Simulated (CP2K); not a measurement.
# N 1s spectrum of allylamine

Allylamine (C₃H₇N) as a free molecule: its N 1s excitations, computed by linear-response time-dependent DFT in CP2K (PBE with 45 % exact exchange, aug-cc-pVDZ basis) at a relaxed geometry; the core level is corrected by the GW2X method. Each line is drawn as a Gaussian of 0.4 eV full width. The dashed line marks the ionisation threshold.

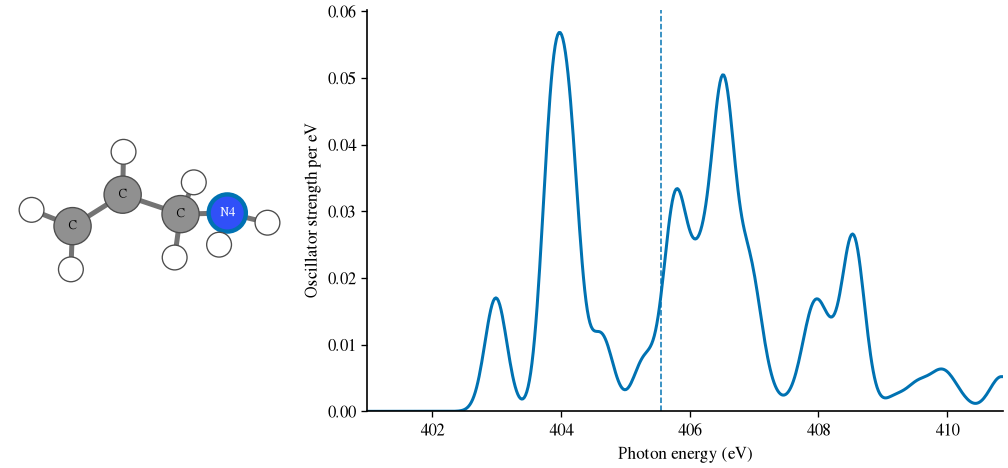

The first maximum, a weak one, lies at 403.0 eV, 2.6 eV below the threshold at 405.6 eV. Vibrations are left out, and the scale can be off by about 1 eV. Lines above the threshold stand for a continuum and depend on the basis set.

The run (CP2K, core-level spectrum, PBEh(45%), all-electron, C3H7N, 11 atoms, basis aug-cc-pVDZ) took 16 s on 2 threads of Arm Neoverse V2, shared host.
